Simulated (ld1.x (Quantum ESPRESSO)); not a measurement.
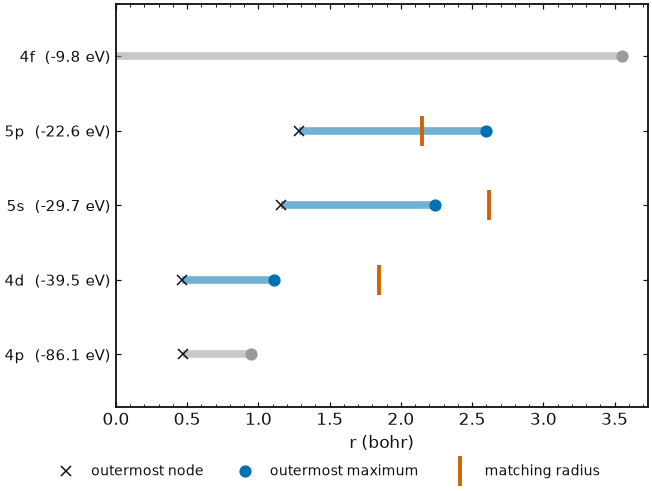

**Figure 1.** Outer shells of the all-electron reference atom: each bar runs from the outermost node (or the nucleus) to the outermost maximum of u(r); the tick is the radius chosen for the pseudo-wave. Shells without a tick have no pseudo-wave of their own. Levels, nodes and maxima are from ld1.x, scalar-relativistic.

- Radii against the shells: 4d: 1.85 bohr, outside the maximum; 5s: 2.62 bohr, outside the maximum; 5p: 2.15 bohr, between node and maximum.

# Pseudopotential generation, with input and output: Rh

Rhodium (Rh, Z = 45), core [Kr], reference valence 4d6 5s0 5p0 (an ion of charge +3), valence charge 9. Computed at this level: PAW potential, PBE, scalar-relativistic, made with ld1.x (Quantum ESPRESSO) 7.5.

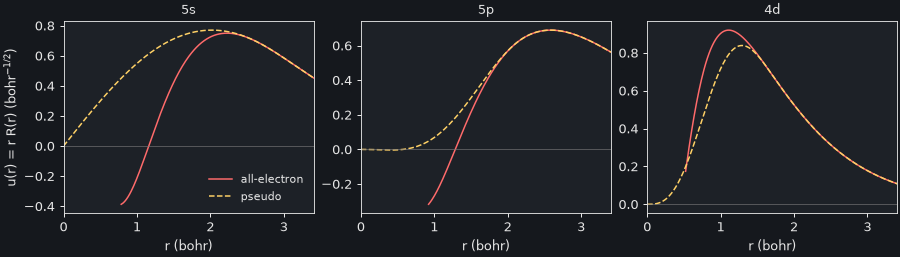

**Figure 2.** Partial waves u(r) = r R(r), all-electron (solid) and pseudo (dashed). The innermost oscillations of some all-electron curves aren't drawn. Reference configuration 4d6 5s0 5p0.

- Matching radii: 5s at 2.62 bohr; 5p at 2.15 bohr; 4d at 1.85 bohr. The curves merge smoothly, so the plot gives these only roughly.
- Nodes of the pseudo-waves: 5s has no node; 5p has a shallow node near 0.5 bohr; 4d has no node. The potential isn't sound: its ghost test gives ghost states below the valence levels: s at -363.2 eV, p at -83.1 eV (d not tested); its overlap operator has a negative eigenvalue, -6.4.

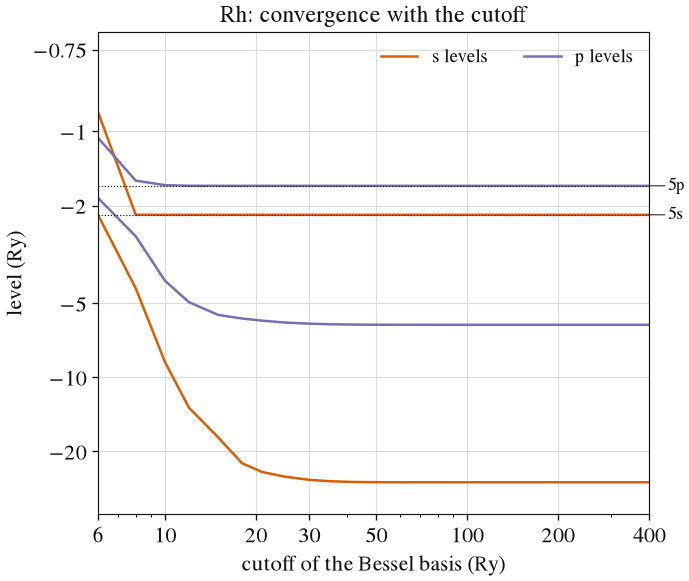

**Figure 3.** The pseudo-atom Hamiltonian at the reference potential is diagonalised in spherical Bessel functions (20 bohr box) up to the cutoff. Curves: the lowest levels of each channel that holds a bound state. Dotted lines: the all-electron valence levels.

- Ghost states: below the valence levels: s at -363.2 eV, p at -83.1 eV (d not tested). A ghost is a state of the pseudo-atom that lies below a valence level of its channel, or is bound in a channel without one, and matches no all-electron valence level; bound levels above the valence ones can be real empty states. The p ghost lies close to the 4p core level of the all-electron atom (-6.33 Ry), so the potential binds a state that should have stayed in the core. In Ry: s -26.69, p -6.11.
- All-electron valence levels: 5s: -2.18 Ry; 5p: -1.66 Ry.
- Onset of the ghost: the lowest s curve lies clearly below the lowest valence level of its channel from about 8 Ry on and ends at -26.69 Ry. The potential isn't sound: its overlap operator has a negative eigenvalue, -6.4.

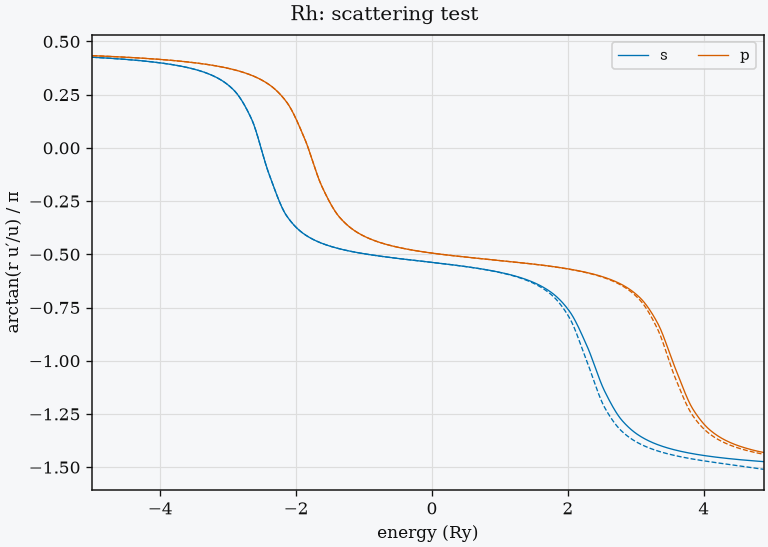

**Figure 4.** Unwrapped phase arctan(r u′/u) in units of π against energy, all-electron (solid) and pseudo (dashed); the pseudo phase is matched to the all-electron one at the reference energy. Here u = r R(r). Not drawn: d: not judged.

- Range over which the phases agree within 0.05 rad: s: up to about 1.8 Ry; p: up to about 3.1 Ry.
- Poles, where the radial function vanishes at the test radius: s: all-electron at -0.9 Ry, pseudo at -0.9 and 4.7 Ry; p: all-electron at 0.1 Ry, pseudo at 0.1 Ry.

Input and output of the run follow.

## The input
```
 &input
   title='Rh', zed=45., rel=1, dft='PBE', iswitch=3,
   config='[Kr] 4d6 5s0 5p0',
   nld=3, rlderiv=2.85, eminld=-5.0, emaxld=5.0, deld=0.02
 /
 &inputp
   pseudotype=3, lpaw=.true., tm=.true., lloc=-1, rcloc=1.40,
   nlcc=.true., new_core_ps=.true.,
   which_augfun='BESSEL', rmatch_augfun=1.30,
   file_pseudopw='Rh.UPF', file_wfcaegen='ae.wfc', file_wfcncgen='nc.wfc', file_beta='beta', file_chi='chi', file_wfcusgen='us.wfc'
 /
6
5S  1  0   0.00   0.00  1.40  2.62  0.0
5S  1  0   0.00  -0.50  1.40  2.62  0.0
5P  2  1   0.00   0.00  1.60  2.15  0.0
5P  2  1   0.00  -1.30  1.60  2.15  0.0
4D  3  2   6.00   0.00  1.60  1.85  0.0
4D  3  2   0.00   0.90  1.60  1.85  0.0
 &test
   configts(1)='4d6 5s0 5p0'
 /
```

## Input of the test run
```
 &input
   title='Rh', zed=45., rel=1, dft='PBE', iswitch=2,
   config='[Kr] 4d6 5s0 5p0'
 /
 &test
   file_pseudo='Rh.UPF', nconf=8,
   configts(1)='4d6 5s0 5p0',
   configts(2)='4d8 5s1 5p0',
   configts(3)='4d8 5s0 5p0',
   configts(4)='4d7 5s0 5p0',
   configts(5)='4d7 5s2 5p0',
   configts(6)='4d8 5s0 5p1',
   configts(7)='4d8 5s0.5 5p0',
   configts(8)='4d8.5 5s0.5 5p0'
 /
```

Run as:
```bash
ld1.x < Rh.in > Rh.out
```

## Output
```
     Program LD1 v.7.5
     --------------------------- All-electron run ----------------------------

     Rh
     scalar relativistic calculation

     atomic number is 45.00
     dft =PBE   lsd =0 sic =0 latt =0  beta=0.20 tr2=1.0E-14
     Exchange-correlation= PBE
                           (   1   4   3   4   0   0   0)
     mesh =1233 r(mesh) =  98.82371 a.u. xmin = -7.00 dx = 0.01250
     1 Ry =  13.60569312 eV, c = 137.03599908

     n l     nl                  e(Ry)          e(Ha)          e(eV)
     1 0     1S 1( 2.00)     -1696.0419      -848.0210    -23075.8260
     2 0     2S 1( 2.00)      -248.2161      -124.1081     -3377.1521
     2 1     2P 1( 6.00)      -222.7293      -111.3647     -3030.3870
     3 0     3S 1( 2.00)       -46.5795       -23.2898      -633.7465
     3 1     3P 1( 6.00)       -38.2008       -19.1004      -519.7486
     4 0     4S 1( 2.00)        -8.7124        -4.3562      -118.5378
     4 1     4P 1( 6.00)        -6.3263        -3.1631       -86.0737
     3 2     3D 1(10.00)       -24.8079       -12.4039      -337.5286
     4 2     4D 1( 6.00)        -2.9040        -1.4520       -39.5112
     5 0     5S 1( 0.00)        -2.1818        -1.0909       -29.6848
     5 1     5P 1( 0.00)        -1.6633        -0.8317       -22.6309

     final scf error:  4.0E-15 reached in  28 iterations

     Etot =   -9563.865762 Ry,   -4781.932881 Ha, -130123.022630 eV

     Ekin =    9905.272101 Ry,    4952.636050 Ha,  134768.092505 eV
     Encl =  -22973.606246 Ry,  -11486.803123 Ha, -312571.836511 eV
     Eh   =    3779.227466 Ry,    1889.613733 Ha,   51419.009140 eV
     Exc  =    -274.759083 Ry,    -137.379541 Ha,   -3738.287764 eV

     normalization and overlap integrals

     s(1S/1S) =  1.000000  <r> =   0.0326  <r2> =    0.0014  r(max) =   0.0211
     s(2S/2S) =  1.000000  <r> =   0.1419  <r2> =    0.0237  r(max) =   0.1201
     s(2P/2P) =  1.000000  <r> =   0.1237  <r2> =    0.0187  r(max) =   0.0959
     s(3S/3S) =  1.000000  <r> =   0.3906  <r2> =    0.1746  r(max) =   0.3520
     s(3P/3P) =  1.000000  <r> =   0.3904  <r2> =    0.1771  r(max) =   0.3433
     s(4S/4S) =  1.000000  <r> =   0.9727  <r2> =    1.0704  r(max) =   0.8766
     s(4P/4P) =  1.000000  <r> =   1.0641  <r2> =    1.2932  r(max) =   0.9449
     s(3D/3D) =  1.000000  <r> =   0.3703  <r2> =    0.1639  r(max) =   0.2918
     s(4D/4D) =  1.000000  <r> =   1.3683  <r2> =    2.2073  r(max) =   1.1116
     s(5S/5S) =  1.000000  <r> =   2.4602  <r2> =    6.7710  r(max) =   2.2386
     s(5P/5P) =  1.000000  <r> =   2.8593  <r2> =    9.1549  r(max) =   2.6008

     ------------------------ End of All-electron run ------------------------

     --------------------- Generating PAW atomic setup --------------------

      Generating local potential from pseudized AE potential:
      Matching radius rcloc =   1.4000

      Local pseudo, rcloc= 1.410 Estimated cut-off energy=    11.93 Ry

      Computing core charge for nlcc:

       r > 1.03 : true rho core
      Core charge pseudized with two Bessel functions
      Integrated core pseudo-charge :  11.48
      Wfc-us  5S rcutus= 2.634  Estimated cut-off energy=     6.92 Ry
      Wfc-us  5S rcutus= 2.634  Estimated cut-off energy=    11.10 Ry
      Wfc-us  5P rcutus= 2.156  Estimated cut-off energy=    15.12 Ry
      Wfc-us  5P rcutus= 2.156  Estimated cut-off energy=    15.52 Ry
      Wfc-us  4D rcutus= 1.856  Estimated cut-off energy=    34.24 Ry
      Wfc-us  4D rcutus= 1.856  Estimated cut-off energy=    62.26 Ry

     Required augmentation: BESSEL   radius:    1.300000
     Suggested rho cutoff for augmentation:  58.05 Ry

     Estimated PAW energy = -304.262336 Ryd

     The PAW screened D coefficients
     4.27248     3.64313     0.00000     0.00000     0.00000     0.00000
     3.64313     3.15724     0.00000     0.00000     0.00000     0.00000
     0.00000     0.00000     0.24614     0.29801     0.00000     0.00000
     0.00000     0.00000     0.29801     0.35801     0.00000     0.00000
     0.00000     0.00000     0.00000     0.00000    -0.84844     0.77054
     0.00000     0.00000     0.00000     0.00000     0.77054    -0.59188

     The PAW descreened D coefficients (US)
    -2.36770    -1.86423     0.00000     0.00000     0.00000     0.00000
    -1.86423    -1.43273     0.00000     0.00000     0.00000     0.00000
     0.00000     0.00000     0.95668     1.00587     0.00000     0.00000
     0.00000     0.00000     1.00587     1.05605     0.00000     0.00000
     0.00000     0.00000     0.00000     0.00000     3.47348    -1.59181
     0.00000     0.00000     0.00000     0.00000    -1.59181    -9.76838

     ------------------- End of pseudopotential generation -------------------

     --------------------------- All-electron run ----------------------------

     Rh
     scalar relativistic calculation

     atomic number is 45.00
     dft = SLA  PW   PBX  PBC   lsd =0 sic =0 latt =0  beta=0.20 tr2=1.0E-14
     Exchange-correlation=  SLA  PW   PBX  PBC
                           (   1   4   3   4   0   0   0)
     mesh =1233 r(mesh) =  98.82371 a.u. xmin = -7.00 dx = 0.01250
     1 Ry =  13.60569312 eV, c = 137.03599908

     n l     nl                  e(Ry)          e(Ha)          e(eV)
     1 0     1S 1( 2.00)     -1696.0419      -848.0210    -23075.8260
     2 0     2S 1( 2.00)      -248.2161      -124.1081     -3377.1521
     2 1     2P 1( 6.00)      -222.7293      -111.3647     -3030.3870
     3 0     3S 1( 2.00)       -46.5795       -23.2898      -633.7465
     3 1     3P 1( 6.00)       -38.2008       -19.1004      -519.7486
     4 0     4S 1( 2.00)        -8.7124        -4.3562      -118.5378
     4 1     4P 1( 6.00)        -6.3263        -3.1631       -86.0737
     3 2     3D 1(10.00)       -24.8079       -12.4039      -337.5286
     4 2     4D 1( 6.00)        -2.9040        -1.4520       -39.5112
     5 0     5S 1( 0.00)        -2.1818        -1.0909       -29.6848
     5 1     5P 1( 0.00)        -1.6633        -0.8317       -22.6309

     final scf error:  4.0E-15 reached in  28 iterations

     Etot =   -9563.865762 Ry,   -4781.932881 Ha, -130123.022630 eV

     Ekin =    9905.272101 Ry,    4952.636050 Ha,  134768.092505 eV
     Encl =  -22973.606246 Ry,  -11486.803123 Ha, -312571.836511 eV
     Eh   =    3779.227466 Ry,    1889.613733 Ha,   51419.009140 eV
     Exc  =    -274.759083 Ry,    -137.379541 Ha,   -3738.287764 eV

     normalization and overlap integrals

     s(1S/1S) =  1.000000  <r> =   0.0326  <r2> =    0.0014  r(max) =   0.0211
     s(2S/2S) =  1.000000  <r> =   0.1419  <r2> =    0.0237  r(max) =   0.1201
     s(2P/2P) =  1.000000  <r> =   0.1237  <r2> =    0.0187  r(max) =   0.0959
     s(3S/3S) =  1.000000  <r> =   0.3906  <r2> =    0.1746  r(max) =   0.3520
     s(3P/3P) =  1.000000  <r> =   0.3904  <r2> =    0.1771  r(max) =   0.3433
     s(4S/4S) =  1.000000  <r> =   0.9727  <r2> =    1.0704  r(max) =   0.8766
     s(4P/4P) =  1.000000  <r> =   1.0641  <r2> =    1.2932  r(max) =   0.9449
     s(3D/3D) =  1.000000  <r> =   0.3703  <r2> =    0.1639  r(max) =   0.2918
     s(4D/4D) =  1.000000  <r> =   1.3683  <r2> =    2.2073  r(max) =   1.1116
     s(5S/5S) =  1.000000  <r> =   2.4602  <r2> =    6.7710  r(max) =   2.2386
     s(5P/5P) =  1.000000  <r> =   2.8593  <r2> =    9.1549  r(max) =   2.6008

     ------------------------ End of All-electron run ------------------------

     Computing logarithmic derivative in   2.85653

       Warning: n=2, l=1 expected 0 nodes, found 1
       Setting wfc to zero for this iteration
       (This warning will only be printed once per wavefunction)

       Zero norm: self consistency problem; state:  3 (l=  1, j=0.0)
     Computing logarithmic derivative in   2.85653
     Computing the partial wave expansion
     R is outside the sphere for l=    0 j= 0.00
     R is outside the sphere for l=    0 j= 0.00
     R is outside the sphere for l=    1 j= 0.00
     R is outside the sphere for l=    1 j= 0.00
     R is outside the sphere for l=    2 j= 0.00
     R is outside the sphere for l=    2 j= 0.00

     ---------------------- Testing the pseudopotential ----------------------

     Rh
     scalar relativistic calculation

     atomic number is 45.00   valence charge is  9.00
     dft = SLA  PW   PBX  PBC   lsd =0 sic =0 latt =0  beta=0.20 tr2=1.0E-14
     mesh =1233 r(mesh) =  98.82371 xmin = -7.00 dx = 0.01250

     n l     nl             e AE (Ry)        e PS (Ry)    De AE-PS (Ry)
     3 2     4D   1( 6.00)       -2.90402       -2.90402        0.00001
     1 0     5S   1( 0.00)       -2.18179       -2.18180        0.00000
     2 1     5P   1( 0.00)       -1.66334       -1.66334        0.00000

     eps = 1.6E-15  iter =  3

     Etot =   -9563.865762 Ry,   -4781.932881 Ha, -130123.022630 eV
     Etotps =  -304.262352 Ry,    -152.131176 Ha,   -4139.700186 eV

     Ekin =      90.398963 Ry,      45.199482 Ha,    1229.940550 eV
     Encl =    -143.713695 Ry,     -71.856847 Ha,   -1955.324428 eV
     Ehrt =      23.811450 Ry,      11.905725 Ha,     323.971287 eV
     Ecxc =    -274.759070 Ry,    -137.379535 Ha,   -3738.287596 eV
     (Ecc =     -19.726073 Ry,      -9.863037 Ha,    -268.386902 eV)

     ---------------------- End of pseudopotential test ----------------------
```

## Output of the test run (extracts)
```
     ---------------------- Testing the pseudopotential ----------------------

     Rh
     scalar relativistic calculation

     atomic number is 45.00   valence charge is  9.00
     dft =SLA  PW   PBX  PBC   lsd =0 sic =0 latt =0  beta=0.20 tr2=1.0E-14
     mesh =1233 r(mesh) =  98.82371 xmin = -7.00 dx = 0.01250

     n l     nl             e AE (Ry)        e PS (Ry)    De AE-PS (Ry)
     3 2     4D   1( 6.00)       -2.90402       -2.90402        0.00001
     1 0     5S   1( 0.00)       -2.18179       -2.18180        0.00000
     2 1     5P   1( 0.00)       -1.66334       -1.66334        0.00000

     eps = 1.6E-15  iter =  3

     Etot =   -9563.865762 Ry,   -4781.932881 Ha, -130123.022630 eV
     Etotps =  -304.262352 Ry,    -152.131176 Ha,   -4139.700186 eV

     Ekin =      90.398963 Ry,      45.199482 Ha,    1229.940550 eV
     Encl =    -143.713695 Ry,     -71.856847 Ha,   -1955.324428 eV
     Ehrt =      23.811450 Ry,      11.905725 Ha,     323.971287 eV
     Ecxc =    -274.759070 Ry,    -137.379535 Ha,   -3738.287596 eV
     (Ecc =     -19.726073 Ry,      -9.863037 Ha,    -268.386902 eV)

     ---------------------- End of pseudopotential test ----------------------
```

## Results in brief

- outcome: generated, but the overlap operator is not positive, so unusable; ld1.x warns of wrong node counts
- ghost test: ghost states below the valence levels: s at -363.2 eV, p at -83.1 eV (d not tested) (spherical-Bessel basis up to 400 Ry, 20 bohr box)
- configuration tests: test run stopped at test 1 of 7 (negative rho)
- lowest eigenvalue of the overlap operator S in a Bessel basis (separate test): -6.4 (d channel); it is negative, so in a basis up to 400 Ry S is not positive definite
- range over which the phases arctan(r u′/u) at the test radius agree within 0.05 rad (a looser test near the poles than one of phase shifts): s: up to about 1.8 Ry; p: up to about 3.1 Ry; d: not judged
- hardware: 1 CPU thread, shared host
- wall time: 0.94 s

## Remarks

The potential has a bound ghost state, so it can't be used as it stands. The scattering phases part by more than π/2 and stay apart in d from about 4.1 Ry: a level there is either far displaced or one that only the pseudo-atom has. The d channel couldn't be tested for ghost states or cutoffs, since the overlap operator isn't positive definite there. ld1.x warns that it found 1 node in place of 0 for 5p. It picks states by counting nodes, so it can end on another state than the one meant. The reference test prints no difference at all for 5p, which can mean that ld1.x kept the all-electron value without solving for the state; the Bessel test puts 5p at −1.6634 Ry against −1.6633 Ry.
